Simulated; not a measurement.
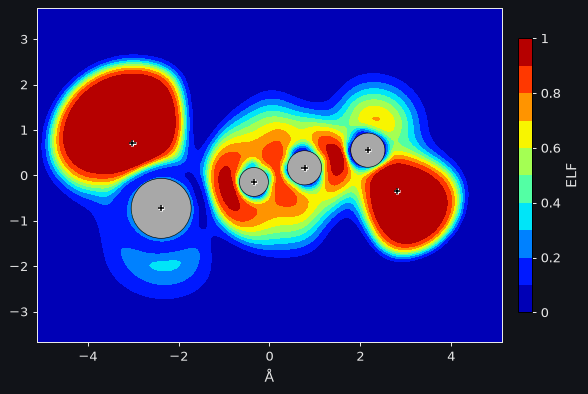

The electron localisation function on a plane through atoms (crosses mark nuclei in the plane; grey discs cover the cores).

Theory: RKS PBE0-D4/def2-TZVP.

Candidates:
A. F2MoO2
B. Ga2Te3
C. C2H6GaN

### Which candidate gave the map?

Candidate C: C2H6GaN on the plane of atoms C3, C4 and H7, which holds Ga, N, C and H. C–N (1.16 Å): the ELF peaks at about 0.85 between the atoms (a short, multiple covalent bond). C–C (1.45 Å): the ELF peaks at about 0.95 between the atoms: localised, covalent bonding.

Timing: 3 timed runs behind this (PBE0-D4/def2-TZVP single point; inputs of 5 to 10 atoms) took 1.4 to 8.5 s of wall time each, on 4 threads of AMD EPYC 7B13 or Arm Neoverse V1. The hosts were shared, and the program was a development build.
